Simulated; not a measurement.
# SiNH4SF3: molecular dynamics (part 1 of 3)

System: SiNH4SF3.
Method: RKS PBE/def2-SVP.

It belongs to a series of runs on one base structure; here: dynamics from the highest image of the converged band.

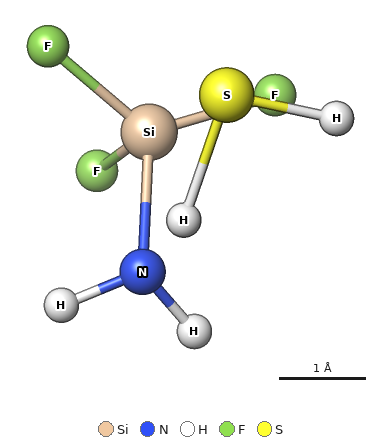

**Figure 1.** The structure as given in the input (ball-and-stick view, seen at a tilt). Bond lengths as drawn: F–Si 1.62 to 1.64 Å, H–N 1.03 Å, H–S 1.36 to 1.63 Å and N–Si 1.84 Å.

### Input file
```yaml
crystal:
  periodic: [false, false, false]
  atoms:
    - { symbol: Si, position_ang: [0.079246, -0.138138, 0.159902] }
    - { symbol: "N", position_ang: [0.119652, -0.178651, 2.000059] }
    - { symbol: H, position_ang: [-0.814377, -0.316186, 2.416253] }
    - { symbol: H, position_ang: [0.517972, 0.679731, 2.412789] }
    - { symbol: F, position_ang: [1.44919, 0.420995, -0.507783] }
    - { symbol: F, position_ang: [-0.835088, 1.215075, -0.013585] }
    - { symbol: F, position_ang: [-0.954848, -1.192479, -0.522163] }
    - { symbol: S, position_ang: [1.535742, -2.232918, 0.740389] }
    - { symbol: H, position_ang: [0.468061, -3.077939, 0.784399] }
    - { symbol: H, position_ang: [0.905649, -1.27509, 1.893444] }
basis:
  gaussian: { orbitals: def2-SVP }
hamiltonian:
  xc: pbe
md:
  timestep: 0.5
  n_steps: 200
  ensemble: nve
  temperature: 300.0
  initial_velocities: maxwell_boltzmann
  seed: 5740
```

Command:
```bash
dft run input.yaml --threads 4 --pin off --max-ram 5120MiB --backend cpu --events-out ev --progress --plain --runs-dir out
```

### Log
```
Engine: dft, aarch64-unknown-linux-gnu
Functional definition: PBE
  parameter kappa = 0.804
  parameter beta = 0.06672455060314922
  exchange = pbe_x(kappa = kappa, mu = beta*pi^2/3)
  correlation = pbe_c(beta = beta)
1249 factors; their error is unknown
mean field evaluation 1: about -28383.1840 eV, gradient 7.2e1 eV
mean field evaluation 2: about -28362.6804 eV, gradient 1.2e2 eV
mean field evaluation 4: about -28392.0383 eV, gradient 6.6e0 eV
mean field evaluation 8: about -28392.1640 eV, gradient 1.3e-1 eV
mean field evaluation 16: about -28392.0761 eV, gradient 5.7e-4 eV
mean field -28392.07607612 eV, -1043.3895509569 hartree, gradient 6.1e-5 eV, S^2 0.000000; 0 other end points of the search recorded, 0 dependent functions left out
the calculation of the forces begins
reference -28392.07610673 eV, -1043.3895520820 hartree; 34, 34 occupied and 78, 78 virtual orbitals, 1249 factors
md step     0: t =     0.00 fs  T =   300.0 K  F+E_penalty+E_count = -28392.07607612 eV  E_kin = 0.310224 eV  conserved = -28391.76585212 eV  (28 SCF iters)
these checks for a lower state are left out or cut short: starts, cluster_reference, orbital_swaps, neighbouring_geometries, increment
1249 factors; their error is unknown
mean field -28392.07289073 eV, -1043.3894338962 hartree, gradient 2.6e-5 eV, S^2 0.000000; 0 other end points of the search recorded, 0 dependent functions left out
the calculation of the forces begins
reference -28392.07292143 eV, -1043.3894350245 hartree; 34, 34 occupied and 78, 78 virtual orbitals, 1249 factors
md step     1: t =     0.50 fs  T =   297.0 K  F+E_penalty+E_count = -28392.07289073 eV  E_kin = 0.307089 eV  conserved = -28391.76580157 eV  (30 SCF iters)
[... from here on the SCF iterations and repeated set-up lines of each step are left out, up to the last step ...]
md step     2: t =     1.00 fs  T =   288.5 K  F+E_penalty+E_count = -28392.06401005 eV  E_kin = 0.298357 eV  conserved = -28391.76565296 eV  (30 SCF iters)
md step     3: t =     1.50 fs  T =   276.9 K  F+E_penalty+E_count = -28392.05178242 eV  E_kin = 0.286336 eV  conserved = -28391.76544653 eV  (30 SCF iters)
md step     4: t =     2.00 fs  T =   265.2 K  F+E_penalty+E_count = -28392.03944537 eV  E_kin = 0.274202 eV  conserved = -28391.76524376 eV  (30 SCF iters)
md step     5: t =     2.50 fs  T =   256.3 K  F+E_penalty+E_count = -28392.03016342 eV  E_kin = 0.265055 eV  conserved = -28391.76510859 eV  (30 SCF iters)
md step     6: t =     3.00 fs  T =   252.3 K  F+E_penalty+E_count = -28392.02602858 eV  E_kin = 0.260941 eV  conserved = -28391.76508745 eV  (30 SCF iters)
md step     7: t =     3.50 fs  T =   253.5 K  F+E_penalty+E_count = -28392.02736648 eV  E_kin = 0.262181 eV  conserved = -28391.76518585 eV  (30 SCF iters)
md step     8: t =     4.00 fs  T =   258.5 K  F+E_penalty+E_count = -28392.03265394 eV  E_kin = 0.267288 eV  conserved = -28391.76536553 eV  (29 SCF iters)
md step     9: t =     4.50 fs  T =   264.5 K  F+E_penalty+E_count = -28392.03910683 eV  E_kin = 0.273547 eV  conserved = -28391.76555933 eV  (31 SCF iters)
md step    10: t =     5.00 fs  T =   268.9 K  F+E_penalty+E_count = -28392.04371655 eV  E_kin = 0.278019 eV  conserved = -28391.76569735 eV  (31 SCF iters)
md step    11: t =     5.50 fs  T =   269.4 K  F+E_penalty+E_count = -28392.04432706 eV  E_kin = 0.278593 eV  conserved = -28391.76573366 eV  (31 SCF iters)
md step    12: t =     6.00 fs  T =   265.6 K  F+E_penalty+E_count = -28392.04034387 eV  E_kin = 0.274680 eV  conserved = -28391.76566343 eV  (29 SCF iters)
md step    13: t =     6.50 fs  T =   258.5 K  F+E_penalty+E_count = -28392.03282596 eV  E_kin = 0.267307 eV  conserved = -28391.76551927 eV  (29 SCF iters)
md step    14: t =     7.00 fs  T =   250.1 K  F+E_penalty+E_count = -28392.02397948 eV  E_kin = 0.258622 eV  conserved = -28391.76535795 eV  (29 SCF iters)
md step    15: t =     7.50 fs  T =   242.8 K  F+E_penalty+E_count = -28392.01629604 eV  E_kin = 0.251063 eV  conserved = -28391.76523300 eV  (29 SCF iters)
md step    16: t =     8.00 fs  T =   238.4 K  F+E_penalty+E_count = -28392.01173633 eV  E_kin = 0.246565 eV  conserved = -28391.76517171 eV  (29 SCF iters)
md step    17: t =     8.50 fs  T =   238.0 K  F+E_penalty+E_count = -28392.01129729 eV  E_kin = 0.246127 eV  conserved = -28391.76516998 eV  (30 SCF iters)
md step    18: t =     9.00 fs  T =   241.6 K  F+E_penalty+E_count = -28392.01505641 eV  E_kin = 0.249852 eV  conserved = -28391.76520449 eV  (29 SCF iters)
md step    19: t =     9.50 fs  T =   248.8 K  F+E_penalty+E_count = -28392.02251815 eV  E_kin = 0.257265 eV  conserved = -28391.76525270 eV  (29 SCF iters)
md step    20: t =    10.00 fs  T =   258.8 K  F+E_penalty+E_count = -28392.03296643 eV  E_kin = 0.267661 eV  conserved = -28391.76530592 eV  (29 SCF iters)
md step    21: t =    10.50 fs  T =   271.0 K  F+E_penalty+E_count = -28392.04561426 eV  E_kin = 0.280242 eV  conserved = -28391.76537272 eV  (29 SCF iters)
md step    22: t =    11.00 fs  T =   284.4 K  F+E_penalty+E_count = -28392.05951372 eV  E_kin = 0.294046 eV  conserved = -28391.76546743 eV  (30 SCF iters)
md step    23: t =    11.50 fs  T =   297.6 K  F+E_penalty+E_count = -28392.07336094 eV  E_kin = 0.307761 eV  conserved = -28391.76559963 eV  (30 SCF iters)
md step    24: t =    12.00 fs  T =   309.1 K  F+E_penalty+E_count = -28392.08537591 eV  E_kin = 0.319614 eV  conserved = -28391.76576192 eV  (30 SCF iters)
md step    25: t =    12.50 fs  T =   316.7 K  F+E_penalty+E_count = -28392.09343436 eV  E_kin = 0.327511 eV  conserved = -28391.76592336 eV  (30 SCF iters)
md step    26: t =    13.00 fs  T =   318.7 K  F+E_penalty+E_count = -28392.09555142 eV  E_kin = 0.329523 eV  conserved = -28391.76602881 eV  (30 SCF iters)
md step    27: t =    13.50 fs  T =   314.0 K  F+E_penalty+E_count = -28392.09069725 eV  E_kin = 0.324682 eV  conserved = -28391.76601488 eV  (30 SCF iters)
md step    28: t =    14.00 fs  T =   303.5 K  F+E_penalty+E_count = -28392.07970776 eV  E_kin = 0.313869 eV  conserved = -28391.76583891 eV  (29 SCF iters)
md step    29: t =    14.50 fs  T =   290.4 K  F+E_penalty+E_count = -28392.06582724 eV  E_kin = 0.300306 eV  conserved = -28391.76552130 eV  (29 SCF iters)
md step    30: t =    15.00 fs  T =   279.6 K  F+E_penalty+E_count = -28392.05430112 eV  E_kin = 0.289135 eV  conserved = -28391.76516585 eV  (30 SCF iters)
md step    31: t =    15.50 fs  T =   276.4 K  F+E_penalty+E_count = -28392.05075919 eV  E_kin = 0.285831 eV  conserved = -28391.76492842 eV  (31 SCF iters)
md step    32: t =    16.00 fs  T =   284.3 K  F+E_penalty+E_count = -28392.05889001 eV  E_kin = 0.293957 eV  conserved = -28391.76493326 eV  (30 SCF iters)
md step    33: t =    16.50 fs  T =   303.1 K  F+E_penalty+E_count = -28392.07862296 eV  E_kin = 0.313428 eV  conserved = -28391.76519473 eV  (30 SCF iters)
md step    34: t =    17.00 fs  T =   329.1 K  F+E_penalty+E_count = -28392.10592904 eV  E_kin = 0.340319 eV  conserved = -28391.76561005 eV  (30 SCF iters)
md step    35: t =    17.50 fs  T =   356.2 K  F+E_penalty+E_count = -28392.13434933 eV  E_kin = 0.368326 eV  conserved = -28391.76602382 eV  (31 SCF iters)
md step    36: t =    18.00 fs  T =   378.2 K  F+E_penalty+E_count = -28392.15734265 eV  E_kin = 0.391038 eV  conserved = -28391.76630455 eV  (30 SCF iters)
md step    37: t =    18.50 fs  T =   390.6 K  F+E_penalty+E_count = -28392.17033107 eV  E_kin = 0.403946 eV  conserved = -28391.76638533 eV  (31 SCF iters)
md step    38: t =    19.00 fs  T =   392.2 K  F+E_penalty+E_count = -28392.17180170 eV  E_kin = 0.405535 eV  conserved = -28391.76626683 eV  (28 SCF iters)
md step    39: t =    19.50 fs  T =   384.3 K  F+E_penalty+E_count = -28392.16338462 eV  E_kin = 0.397389 eV  conserved = -28391.76599544 eV  (31 SCF iters)
md step    40: t =    20.00 fs  T =   370.9 K  F+E_penalty+E_count = -28392.14916887 eV  E_kin = 0.383525 eV  conserved = -28391.76564352 eV  (32 SCF iters)
md step    41: t =    20.50 fs  T =   357.1 K  F+E_penalty+E_count = -28392.13459227 eV  E_kin = 0.369304 eV  conserved = -28391.76528804 eV  (31 SCF iters)
md step    42: t =    21.00 fs  T =   348.4 K  F+E_penalty+E_count = -28392.12522596 eV  E_kin = 0.360230 eV  conserved = -28391.76499639 eV  (31 SCF iters)
md step    43: t =    21.50 fs  T =   349.0 K  F+E_penalty+E_count = -28392.12567471 eV  E_kin = 0.360853 eV  conserved = -28391.76482153 eV  (31 SCF iters)
md step    44: t =    22.00 fs  T =   361.6 K  F+E_penalty+E_count = -28392.13870441 eV  E_kin = 0.373903 eV  conserved = -28391.76480100 eV  (31 SCF iters)
md step    45: t =    22.50 fs  T =   386.5 K  F+E_penalty+E_count = -28392.16463864 eV  E_kin = 0.399684 eV  conserved = -28391.76495440 eV  (32 SCF iters)
md step    46: t =    23.00 fs  T =   421.4 K  F+E_penalty+E_count = -28392.20106278 eV  E_kin = 0.435784 eV  conserved = -28391.76527894 eV  (30 SCF iters)
md step    47: t =    23.50 fs  T =   461.5 K  F+E_penalty+E_count = -28392.24291985 eV  E_kin = 0.477180 eV  conserved = -28391.76574017 eV  (29 SCF iters)
md step    48: t =    24.00 fs  T =   499.9 K  F+E_penalty+E_count = -28392.28315784 eV  E_kin = 0.516906 eV  conserved = -28391.76625201 eV  (29 SCF iters)
md step    49: t =    24.50 fs  T =   529.4 K  F+E_penalty+E_count = -28392.31415386 eV  E_kin = 0.547482 eV  conserved = -28391.76667224 eV  (29 SCF iters)
md step    50: t =    25.00 fs  T =   544.6 K  F+E_penalty+E_count = -28392.32997387 eV  E_kin = 0.563152 eV  conserved = -28391.76682167 eV  (29 SCF iters)
md step    51: t =    25.50 fs  T =   544.0 K  F+E_penalty+E_count = -28392.32906173 eV  E_kin = 0.562496 eV  conserved = -28391.76656539 eV  (31 SCF iters)
md step    52: t =    26.00 fs  T =   532.0 K  F+E_penalty+E_count = -28392.31609565 eV  E_kin = 0.550158 eV  conserved = -28391.76593801 eV  (30 SCF iters)
md step    53: t =    26.50 fs  T =   518.3 K  F+E_penalty+E_count = -28392.30119942 eV  E_kin = 0.535984 eV  conserved = -28391.76521584 eV  (30 SCF iters)
md step    54: t =    27.00 fs  T =   513.4 K  F+E_penalty+E_count = -28392.29564120 eV  E_kin = 0.530847 eV  conserved = -28391.76479378 eV  (30 SCF iters)
md step    55: t =    27.50 fs  T =   523.2 K  F+E_penalty+E_count = -28392.30595600 eV  E_kin = 0.541057 eV  conserved = -28391.76489910 eV  (30 SCF iters)
md step    56: t =    28.00 fs  T =   546.6 K  F+E_penalty+E_count = -28392.33060591 eV  E_kin = 0.565192 eV  conserved = -28391.76541390 eV  (30 SCF iters)
md step    57: t =    28.50 fs  T =   576.0 K  F+E_penalty+E_count = -28392.36166318 eV  E_kin = 0.595658 eV  conserved = -28391.76600490 eV  (31 SCF iters)
md step    58: t =    29.00 fs  T =   602.8 K  F+E_penalty+E_count = -28392.38972877 eV  E_kin = 0.623335 eV  conserved = -28391.76639416 eV  (30 SCF iters)
md step    59: t =    29.50 fs  T =   620.6 K  F+E_penalty+E_count = -28392.40823331 eV  E_kin = 0.641739 eV  conserved = -28391.76649464 eV  (30 SCF iters)
md step    60: t =    30.00 fs  T =   627.3 K  F+E_penalty+E_count = -28392.41501353 eV  E_kin = 0.648651 eV  conserved = -28391.76636216 eV  (30 SCF iters)
md step    61: t =    30.50 fs  T =   624.3 K  F+E_penalty+E_count = -28392.41165749 eV  E_kin = 0.645560 eV  conserved = -28391.76609743 eV  (30 SCF iters)
md step    62: t =    31.00 fs  T =   615.3 K  F+E_penalty+E_count = -28392.40202087 eV  E_kin = 0.636234 eV  conserved = -28391.76578726 eV  (30 SCF iters)
md step    63: t =    31.50 fs  T =   604.7 K  F+E_penalty+E_count = -28392.39083634 eV  E_kin = 0.625341 eV  conserved = -28391.76549515 eV  (30 SCF iters)
md step    64: t =    32.00 fs  T =   597.0 K  F+E_penalty+E_count = -28392.38264481 eV  E_kin = 0.617375 eV  conserved = -28391.76526938 eV  (30 SCF iters)
md step    65: t =    32.50 fs  T =   595.5 K  F+E_penalty+E_count = -28392.38096589 eV  E_kin = 0.615815 eV  conserved = -28391.76515129 eV  (30 SCF iters)
md step    66: t =    33.00 fs  T =   601.9 K  F+E_penalty+E_count = -28392.38761049 eV  E_kin = 0.622435 eV  conserved = -28391.76517569 eV  (29 SCF iters)
md step    67: t =    33.50 fs  T =   615.8 K  F+E_penalty+E_count = -28392.40214363 eV  E_kin = 0.636781 eV  conserved = -28391.76536269 eV  (29 SCF iters)
md step    68: t =    34.00 fs  T =   634.3 K  F+E_penalty+E_count = -28392.42162558 eV  E_kin = 0.655924 eV  conserved = -28391.76570111 eV  (30 SCF iters)
md step    69: t =    34.50 fs  T =   652.5 K  F+E_penalty+E_count = -28392.44087862 eV  E_kin = 0.674751 eV  conserved = -28391.76612777 eV  (30 SCF iters)
md step    70: t =    35.00 fs  T =   664.4 K  F+E_penalty+E_count = -28392.45359583 eV  E_kin = 0.687090 eV  conserved = -28391.76650548 eV  (29 SCF iters)
md step    71: t =    35.50 fs  T =   665.2 K  F+E_penalty+E_count = -28392.45452638 eV  E_kin = 0.687887 eV  conserved = -28391.76663902 eV  (29 SCF iters)
md step    72: t =    36.00 fs  T =   653.8 K  F+E_penalty+E_count = -28392.44240640 eV  E_kin = 0.676041 eV  conserved = -28391.76636499 eV  (29 SCF iters)
md step    73: t =    36.50 fs  T =   634.8 K  F+E_penalty+E_count = -28392.42219057 eV  E_kin = 0.656472 eV  conserved = -28391.76571892 eV  (29 SCF iters)
md step    74: t =    37.00 fs  T =   618.1 K  F+E_penalty+E_count = -28392.40417321 eV  E_kin = 0.639129 eV  conserved = -28391.76504415 eV  (29 SCF iters)
md step    75: t =    37.50 fs  T =   613.0 K  F+E_penalty+E_count = -28392.39867863 eV  E_kin = 0.633853 eV  conserved = -28391.76482519 eV  (30 SCF iters)
md step    76: t =    38.00 fs  T =   622.5 K  F+E_penalty+E_count = -28392.40897695 eV  E_kin = 0.643702 eV  conserved = -28391.76527501 eV  (29 SCF iters)
md step    77: t =    38.50 fs  T =   640.3 K  F+E_penalty+E_count = -28392.42827913 eV  E_kin = 0.662169 eV  conserved = -28391.76611020 eV  (30 SCF iters)
md step    78: t =    39.00 fs  T =   654.8 K  F+E_penalty+E_count = -28392.44388020 eV  E_kin = 0.677075 eV  conserved = -28391.76680504 eV  (30 SCF iters)
md step    79: t =    39.50 fs  T =   655.6 K  F+E_penalty+E_count = -28392.44491373 eV  E_kin = 0.677900 eV  conserved = -28391.76701358 eV  (30 SCF iters)
md step    80: t =    40.00 fs  T =   639.2 K  F+E_penalty+E_count = -28392.42770704 eV  E_kin = 0.660980 eV  conserved = -28391.76672706 eV  (30 SCF iters)
md step    81: t =    40.50 fs  T =   609.3 K  F+E_penalty+E_count = -28392.39621341 eV  E_kin = 0.630060 eV  conserved = -28391.76615321 eV  (30 SCF iters)
md step    82: t =    41.00 fs  T =   573.9 K  F+E_penalty+E_count = -28392.35904606 eV  E_kin = 0.593509 eV  conserved = -28391.76553710 eV  (30 SCF iters)
md step    83: t =    41.50 fs  T =   542.2 K  F+E_penalty+E_count = -28392.32571808 eV  E_kin = 0.560656 eV  conserved = -28391.76506181 eV  (30 SCF iters)
md step    84: t =    42.00 fs  T =   521.1 K  F+E_penalty+E_count = -28392.30371062 eV  E_kin = 0.538888 eV  conserved = -28391.76482226 eV  (30 SCF iters)
md step    85: t =    42.50 fs  T =   514.5 K  F+E_penalty+E_count = -28392.29686048 eV  E_kin = 0.532020 eV  conserved = -28391.76484051 eV  (30 SCF iters)
md step    86: t =    43.00 fs  T =   522.0 K  F+E_penalty+E_count = -28392.30490857 eV  E_kin = 0.539816 eV  conserved = -28391.76509247 eV  (30 SCF iters)
md step    87: t =    43.50 fs  T =   539.9 K  F+E_penalty+E_count = -28392.32383897 eV  E_kin = 0.558312 eV  conserved = -28391.76552720 eV  (30 SCF iters)
md step    88: t =    44.00 fs  T =   561.5 K  F+E_penalty+E_count = -28392.34671008 eV  E_kin = 0.580639 eV  conserved = -28391.76607122 eV  (30 SCF iters)
md step    89: t =    44.50 fs  T =   578.6 K  F+E_penalty+E_count = -28392.36491931 eV  E_kin = 0.598307 eV  conserved = -28391.76661215 eV  (30 SCF iters)
md step    90: t =    45.00 fs  T =   583.2 K  F+E_penalty+E_count = -28392.37010585 eV  E_kin = 0.603125 eV  conserved = -28391.76698057 eV  (30 SCF iters)
md step    91: t =    45.50 fs  T =   570.4 K  F+E_penalty+E_count = -28392.35686259 eV  E_kin = 0.589888 eV  conserved = -28391.76697466 eV  (30 SCF iters)
md step    92: t =    46.00 fs  T =   540.9 K  F+E_penalty+E_count = -28392.32575712 eV  E_kin = 0.559284 eV  conserved = -28391.76647295 eV  (30 SCF iters)
md step    93: t =    46.50 fs  T =   502.2 K  F+E_penalty+E_count = -28392.28490737 eV  E_kin = 0.519299 eV  conserved = -28391.76560849 eV  (30 SCF iters)
md step    94: t =    47.00 fs  T =   466.9 K  F+E_penalty+E_count = -28392.24768195 eV  E_kin = 0.482864 eV  conserved = -28391.76481842 eV  (30 SCF iters)
md step    95: t =    47.50 fs  T =   446.3 K  F+E_penalty+E_count = -28392.22606975 eV  E_kin = 0.461482 eV  conserved = -28391.76458756 eV  (29 SCF iters)
md step    96: t =    48.00 fs  T =   443.5 K  F+E_penalty+E_count = -28392.22360898 eV  E_kin = 0.458577 eV  conserved = -28391.76503247 eV  (29 SCF iters)
md step    97: t =    48.50 fs  T =   452.4 K  F+E_penalty+E_count = -28392.23366925 eV  E_kin = 0.467862 eV  conserved = -28391.76580769 eV  (30 SCF iters)
md step    98: t =    49.00 fs  T =   462.2 K  F+E_penalty+E_count = -28392.24440869 eV  E_kin = 0.477966 eV  conserved = -28391.76644250 eV  (30 SCF iters)
md step    99: t =    49.50 fs  T =   463.3 K  F+E_penalty+E_count = -28392.24575040 eV  E_kin = 0.479059 eV  conserved = -28391.76669186 eV  (29 SCF iters)
md step   100: t =    50.00 fs  T =   451.3 K  F+E_penalty+E_count = -28392.23331327 eV  E_kin = 0.466731 eV  conserved = -28391.76658224 eV  (29 SCF iters)
md step   101: t =    50.50 fs  T =   427.5 K  F+E_penalty+E_count = -28392.20833756 eV  E_kin = 0.442076 eV  conserved = -28391.76626139 eV  (30 SCF iters)
md step   102: t =    51.00 fs  T =   396.2 K  F+E_penalty+E_count = -28392.17559634 eV  E_kin = 0.409729 eV  conserved = -28391.76586776 eV  (29 SCF iters)
md step   103: t =    51.50 fs  T =   363.4 K  F+E_penalty+E_count = -28392.14124271 eV  E_kin = 0.375752 eV  conserved = -28391.76549078 eV  (29 SCF iters)
md step   104: t =    52.00 fs  T =   334.7 K  F+E_penalty+E_count = -28392.11130148 eV  E_kin = 0.346115 eV  conserved = -28391.76518618 eV  (30 SCF iters)
md step   105: t =    52.50 fs  T =   314.9 K  F+E_penalty+E_count = -28392.09066947 eV  E_kin = 0.325669 eV  conserved = -28391.76500087 eV  (30 SCF iters)
md step   106: t =    53.00 fs  T =   306.9 K  F+E_penalty+E_count = -28392.08229956 eV  E_kin = 0.317316 eV  conserved = -28391.76498325 eV  (29 SCF iters)
md step   107: t =    53.50 fs  T =   310.7 K  F+E_penalty+E_count = -28392.08643026 eV  E_kin = 0.321257 eV  conserved = -28391.76517343 eV  (30 SCF iters)
md step   108: t =    54.00 fs  T =   323.4 K  F+E_penalty+E_count = -28392.10003851 eV  E_kin = 0.334470 eV  conserved = -28391.76556841 eV  (30 SCF iters)
```

Run time: the PBE/def2-SVP dynamics run behind this (10 atoms in its input) needed 3.8 min (wall time) on 4 threads of Arm Neoverse V1, with a peak memory of 0.17 GiB. The host was shared with other jobs. The program was a development build.
